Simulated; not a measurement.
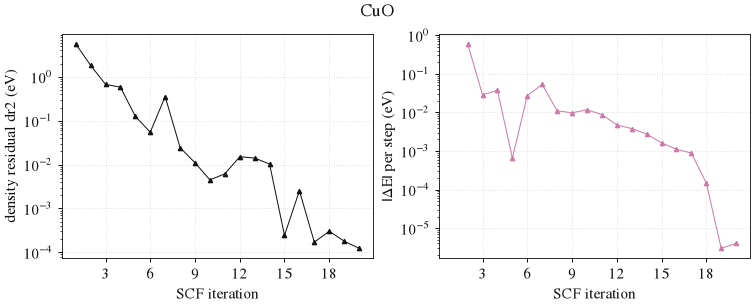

The plot shows the SCF iterations of a calculation: density residual dr2, step-to-step change of the Harris–Foulkes energy. dr2 is the charge part; the magnetisation has a residual of its own.

Program: an electronic-structure code.

```
crystal:
  lattice:
    - [1.5891835966, 0.9175155773, 6.0895965326]
    - [-1.5891835966, 0.9175155773, 6.0895965326]
    - [0.0, -1.8350311546, 6.0895965326]
  atoms:
    - { symbol: Cu, position: [0.0, 0.0, 0.0] }
    - { symbol: Cu, position: [0.5, 0.5, 0.5], spin: 1.0 }
    - { symbol: O, position: [0.1065872859, 0.1065872859, 0.1065872859] }
    - { symbol: O, position: [0.8934127141, 0.8934127141, 0.8934127141] }
basis:
  ecutwfc: 420
kpoints:
  mp_grid: { grid: [18, 18, 18] }
hamiltonian:
  xc: pbe
  hubbard: { sites: [{ species: Cu, l: d, u_eff: 4.0 }] }
scf:
  occupations: { method: gaussian, width: 0.1 }
output:
  forces: true
  stress: true
  eigenvalues: true
  populations: true
magnetization:
  spin_polarized: true
```

Launched with:
```bash
dft run input.yaml --threads 1 --pin off --max-ram 2560MiB --backend cpu --events-out ev --progress --plain --runs-dir out
```

**How did this run end?**

It did not finish: the time limit cut it off after 20 iterations. The residual is still falling at the last step (down to 1.2 × 10⁻⁴). The program keeps the magnetisation out of the quasi-Newton mixer until iteration 14 and then restarts the mixer with it.

**Read the residual at the first and at the last step drawn.**

It starts near 6 and ends near 10⁻⁴ eV.

Run time: the PBE+U single point behind this (4 atoms in its input) was stopped at its time limit after 2.6 min of wall time on one thread of Arm Neoverse V1, with a peak memory of 1.6 GiB. The host was shared, and the program was a development build.
